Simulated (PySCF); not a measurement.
# C₄H₆N₂O: NMR shifts at several levels of theory

Aim: compute the NMR shifts of C₄H₆N₂O (`Cn1ccc(O)n1`) at several levels, and see how far they spread and what each costs.

Programs: PySCF 2.14.0, with density-fitted response routines of our own. Each step states its level of theory. These are calculated values for one molecule in the gas phase, unless marked as measured. Atoms are numbered from 0 throughout.

## (1) The molecule as given

13 atoms, charge 0, multiplicity 1; geometry from: GFN2-xTB.

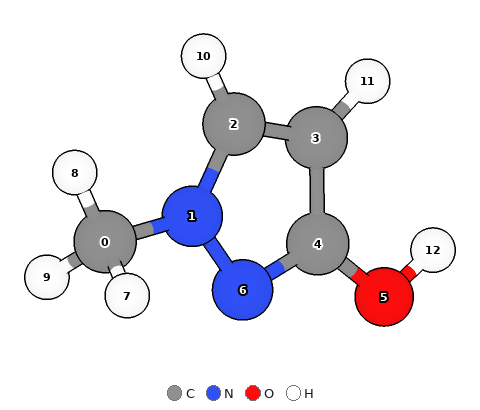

The starting geometry (carbon grey, nitrogen blue, oxygen red, hydrogen white), atoms numbered; sticks join atoms by distance.

## (2) Optimising the geometry at PBE0-D3(BJ)/def2-SVP

What the job is given:

```
{"job": {"xc": "PBE0", "basis": "def2-SVP", "d3": "d3bj", "grid": 1, "kind": "geom"}, "charge": 0, "multiplicity": 1}
C     -2.454460    -0.265790    -0.038070
N     -1.064930     0.073100     0.054520
C     -0.513860     1.222540     0.479860
C      0.851940     1.077480     0.389610
C      1.026460    -0.226550    -0.113260
O      2.186430    -0.862020    -0.384080
N     -0.137320    -0.818360    -0.309850
H     -2.664290    -1.144850     0.582310
H     -3.054740     0.574340     0.304260
H     -2.712480    -0.504920    -1.065690
H     -1.108620     2.049910     0.811930
H      1.610030     1.791230     0.642420
H      2.918800    -0.271090    -0.176350
```

Output:

```text
step   0  E = -340.11327689  max force = 0.010995
step   1  E = -340.11425241  max force = 0.009113
step   2  E = -340.11431519  max force = 0.005368
step   3  E = -340.11447757  max force = 0.001702
step   4  E = -340.11448003  max force = 0.001704
step   5  E = -340.11448909  max force = 0.000329
optimisation converged
```

Run time: 46 s. Hardware: 8 threads of AMD EPYC (Zen 3), shared host.

The steps of the relaxation:

| step | energy from step 0 (eV) | largest force component (eV/Å) |
| --- | --- | --- |
| 0 | 0.0000 | 0.5654 |
| 1 | -0.0265 | 0.4686 |
| 2 | -0.0283 | 0.2760 |
| 3 | -0.0327 | 0.0875 |
| 4 | -0.0327 | 0.0876 |
| 5 | -0.0330 | 0.0169 |

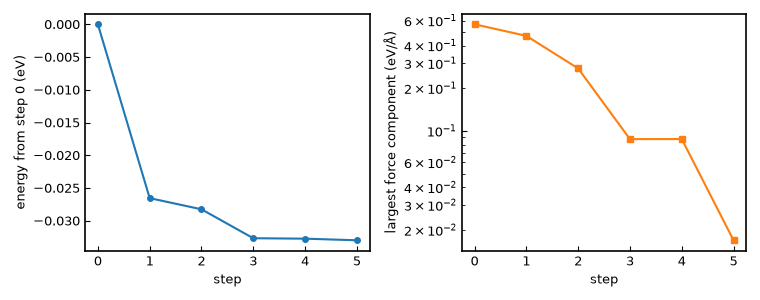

Energy and force, step by step.

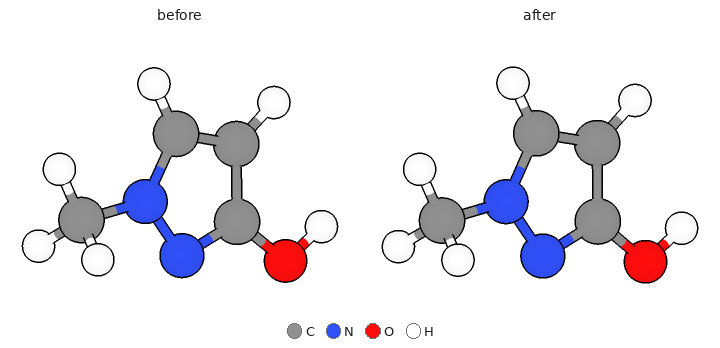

Before and after, at one scale.

Close pairs (by a distance rule), those that changed most:

```csv
bond,before (Å),after (Å),change (Å)
C2–H10,1.072,1.088,+0.016
C3–H11,1.071,1.087,+0.016
C0–H9,1.086,1.100,+0.014
C0–H8,1.088,1.097,+0.009
C3–C4,1.408,1.417,+0.008
C2–C3,1.376,1.383,+0.007
C4–O5,1.350,1.343,-0.007
N1–C2,1.344,1.349,+0.005
```

The next job starts from the end point, and lists it.

```csv
at the end point,value
point group (found at 0.08 Å tolerance),Cs
"rotational constants (GHz, main isotopes)","6.856, 2.213, 1.691"
dipole moment (D),3.09
```

## (3) Nuclear shieldings: PBE0/pcSseg-2

What the job is given:

```
{"job": {"kind": "nmr", "xc": "PBE0", "basis": "pcSseg-2", "pop": false}, "charge": 0, "multiplicity": 1}
C     -2.444198    -0.273073    -0.047915
N     -1.053286     0.071015     0.052032
C     -0.515266     1.231582     0.480729
C      0.858647     1.092255     0.398615
C      1.027290    -0.222252    -0.102213
O      2.166649    -0.880793    -0.371992
N     -0.128185    -0.826738    -0.307819
H     -2.666206    -1.150950     0.576566
H     -3.049572     0.575800     0.293979
H     -2.706553    -0.508806    -1.089751
H     -1.133425     2.064280     0.810203
H      1.618881     1.824517     0.660082
H      2.908184    -0.301818    -0.174906
```

Level: GIAO PBE0/pcSseg-2 NMR shielding, non-relativistic, gas phase.

Output:

```text
coarse grid: 11280 points
cycle   1  E = -340.3941874835  dE =  1.369e+00  |g| = 6.641e-01  |ddm| = 2.582e+00
cycle   2  E = -340.3170545757  dE =  7.713e-02  |g| = 9.381e-01  |ddm| = 1.542e+00
cycle   3  E = -340.4759836846  dE = -1.589e-01  |g| = 1.324e-01  |ddm| = 1.050e+00
cycle   4  E = -340.4792767680  dE = -3.293e-03  |g| = 5.719e-02  |ddm| = 1.170e-01
cycle   5  E = -340.4799488755  dE = -6.721e-04  |g| = 1.832e-02  |ddm| = 4.147e-02
cycle   6  E = -340.4800128619  dE = -6.399e-05  |g| = 5.828e-03  |ddm| = 1.480e-02
cycle   7  E = -340.4800198556  dE = -6.994e-06  |g| = 2.124e-03  |ddm| = 5.429e-03
final grid: 110256 points
cycle   8  E = -340.4821855675  dE = -9.603e-05  |g| = 7.610e-03  |ddm| = 5.090e-02
cycle   9  E = -340.4821738478  dE =  1.172e-05  |g| = 1.057e-02  |ddm| = 1.251e-02
cycle  10  E = -340.4821981679  dE = -2.432e-05  |g| = 1.545e-03  |ddm| = 8.171e-03
cycle  11  E = -340.4821986479  dE = -4.800e-07  |g| = 3.600e-04  |ddm| = 1.566e-03
cycle  12  E = -340.4821986686  dE = -2.064e-08  |g| = 1.919e-04  |ddm| = 3.185e-04
cycle  13  E = -340.4821986758  dE = -7.218e-09  |g| = 3.228e-05  |ddm| = 1.282e-04
cycle  14  E = -340.4821986760  dE = -2.058e-10  |g| = 3.632e-06  |ddm| = 2.220e-05
converged SCF energy = -340.4821986760

GIAO shielding tensors (ppm)
atom      isotropic    diamagn.    paramagn.     s11        s22        s33       span
  0 C      143.245     239.918     -96.673    119.567    125.569    184.601     65.034
  1 N       55.616     322.948    -267.331    -54.289     89.753    131.385    185.674
  2 C       47.658     259.880    -212.223    -27.130     48.964    121.139    148.268
  3 C       89.443     262.245    -172.802     31.515     87.760    149.053    117.538
  4 C       13.873     252.115    -238.242    -56.414     16.298     81.734    138.148
  5 O      227.856     382.189    -154.333    166.960    251.273    265.337     98.377
  6 N      -44.547     322.630    -367.178   -236.560    -45.577    148.494    385.054
  7 H       27.523      27.952      -0.429     23.709     25.557     33.302      9.593
  8 H       28.017      28.505      -0.488     23.535     27.657     32.859      9.324
  9 H       27.528      27.961      -0.433     23.736     25.530     33.318      9.582
 10 H       24.252      31.751      -7.498     21.886     24.515     26.356      4.469
 11 H       25.843      33.039      -7.197     23.499     26.550     27.479      3.979
 12 H       27.481      31.118      -3.637     19.171     26.579     36.694     17.523
```

It took 75 s on 8 threads of AMD EPYC (Zen 3), shared host.

Shifts follow as δ = σ(reference) − σ, with reference shieldings (ppm) from runs at the same level and on the same kind of geometry: 1H TMS 31.25, 13C TMS 184.1, 15N NH3 261.7, 17O H2O 328.2. The references are single molecules in the gas phase, so shifts against H2O, NH3, PH3, H3PO4 or CFCl3 are not on the usual liquid scales and can be off by tens of ppm. Atoms listed in one row are averaged.

```
     atoms                                         environment  σ (ppm)  δ (ppm)
        C4                      aromatic carbon bearing oxygen     13.9    170.3
        C2                 aromatic CH next to a ring nitrogen     47.7    136.5
        C3                                         aromatic CH     89.4     94.7
        C0                           methyl carbon bonded to N    143.2     40.9
       H10  hydrogen on an aromatic CH next to a ring nitrogen    24.25     6.99
       H11                          hydrogen on an aromatic CH    25.84     5.40
       H12                    hydrogen on a phenol-type oxygen    27.48     3.76
H7, H8, H9             hydrogen on a methyl carbon bonded to N    27.69     3.56
        N6                  pyridine-type nitrogen of an azole    -44.5    306.2
        N1                          pyrrole-type ring nitrogen     55.6    206.1
        O5                                  phenol-type oxygen    227.9    100.3
```

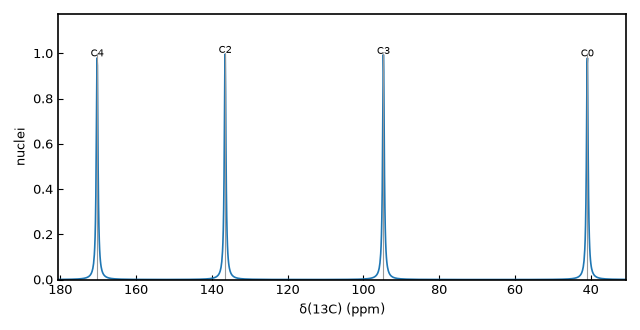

13C lines at the computed shifts, without couplings. Lines are broadened to a width of 0.52 ppm (Lorentzian).

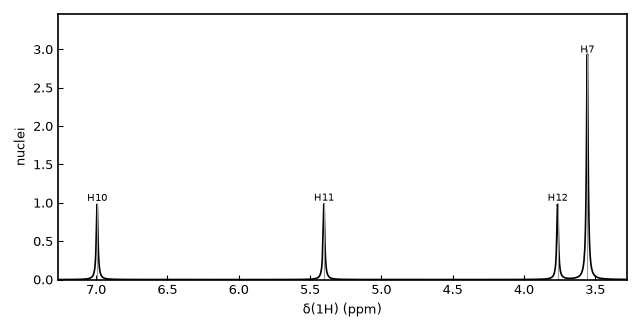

1H lines at the computed shifts, without couplings. Lines are broadened to a width of 0.01 ppm (Lorentzian).

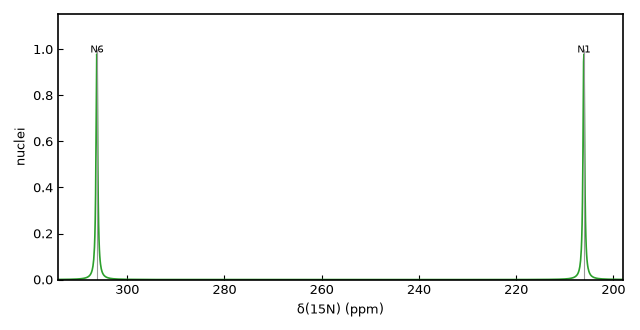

15N lines at the computed shifts, without couplings. Lines are broadened to a width of 0.40 ppm (Lorentzian).

Ring of atoms N1, C2, C3, C4, N6: NICS(0) -13.0, NICS(1) -9.2, NICS(1)zz -26.4 ppm (means of both faces).

## (4) NMR shieldings: PBE/pcSseg-2

The job, as its differences from that of step 3:

```diff
@@ -1,2 +1,2 @@
-{"job": {"kind": "nmr", "xc": "PBE0", "basis": "pcSseg-2", "pop": false}, "charge": 0, "multiplicity": 1}
+{"job": {"kind": "nmr", "xc": "PBE", "basis": "pcSseg-2", "pop": false}, "charge": 0, "multiplicity": 1}
 C     -2.444198    -0.273073    -0.047915
```

With the program's defaults for keys left out, this is: GIAO PBE/pcSseg-2 NMR shielding, non-relativistic, gas phase.

Output:

```text
coarse grid: 11280 points
cycle   1  E = -340.3388970676  dE =  1.161e+00  |g| = 8.034e-01  |ddm| = 2.583e+00
cycle   2  E = -339.9981038391  dE =  3.408e-01  |g| = 1.524e+00  |ddm| = 3.261e+00
cycle   3  E = -340.4451913345  dE = -4.471e-01  |g| = 3.159e-01  |ddm| = 2.751e+00
cycle   4  E = -340.4669837836  dE = -2.179e-02  |g| = 1.092e-01  |ddm| = 3.013e-01
cycle   5  E = -340.4688002184  dE = -1.816e-03  |g| = 6.272e-02  |ddm| = 9.433e-02
cycle   6  E = -340.4696213011  dE = -8.211e-04  |g| = 1.670e-02  |ddm| = 5.008e-02
cycle   7  E = -340.4696766718  dE = -5.537e-05  |g| = 7.793e-03  |ddm| = 1.939e-02
cycle   8  E = -340.4696906302  dE = -1.396e-05  |g| = 1.818e-03  |ddm| = 6.593e-03
cycle   9  E = -340.4696912458  dE = -6.156e-07  |g| = 6.819e-04  |ddm| = 1.577e-03
final grid: 110256 points
cycle  10  E = -340.4755679892  dE = -1.420e-04  |g| = 1.353e-02  |ddm| = 7.088e-02
cycle  11  E = -340.4754619051  dE =  1.061e-04  |g| = 2.558e-02  |ddm| = 3.000e-02
cycle  12  E = -340.4756013146  dE = -1.394e-04  |g| = 6.386e-03  |ddm| = 2.225e-02
cycle  13  E = -340.4756102868  dE = -8.972e-06  |g| = 1.264e-03  |ddm| = 5.175e-03
cycle  14  E = -340.4756105484  dE = -2.616e-07  |g| = 5.659e-04  |ddm| = 1.301e-03
cycle  15  E = -340.4756106174  dE = -6.898e-08  |g| = 9.687e-05  |ddm| = 5.191e-04
cycle  16  E = -340.4756106185  dE = -1.128e-09  |g| = 6.880e-05  |ddm| = 1.185e-04
cycle  17  E = -340.4756106197  dE = -1.141e-09  |g| = 1.472e-05  |ddm| = 5.719e-05
cycle  18  E = -340.4756106197  dE = -4.104e-11  |g| = 5.925e-06  |ddm| = 1.227e-05
converged SCF energy = -340.4756106197

GIAO shielding tensors (ppm)
atom      isotropic    diamagn.    paramagn.     s11        s22        s33       span
  0 C      137.882     240.080    -102.199    113.036    119.319    181.291     68.255
  1 N       52.346     321.543    -269.197    -48.162     87.092    118.108    166.271
  2 C       48.020     259.517    -211.498    -22.559     52.178    114.440    136.999
  3 C       86.209     262.395    -176.187     30.732     85.184    142.710    111.978
  4 C       11.213     251.575    -240.362    -50.097     11.001     72.736    122.832
  5 O      216.767     381.759    -164.992    153.715    240.396    256.190    102.475
  6 N      -41.799     323.995    -365.794   -222.801    -43.706    141.111    363.912
  7 H       27.431      28.061      -0.631     23.796     25.488     33.007      9.211
  8 H       27.946      28.724      -0.778     23.683     27.590     32.565      8.883
  9 H       27.435      28.069      -0.634     23.821     25.461     33.023      9.203
 10 H       24.335      32.010      -7.675     22.157     24.525     26.323      4.167
 11 H       25.856      33.160      -7.303     23.854     26.508     27.206      3.352
 12 H       27.504      31.340      -3.836     19.656     26.901     35.956     16.300
```

Wall time 57 s (8 threads of AMD EPYC (Zen 3), shared host).

In short: δ C4 168.2, C2 131.4, C3 93.2, C0 41.5, H10 6.84, H11 5.32 ppm.

(Continued in part 2 of 2.)
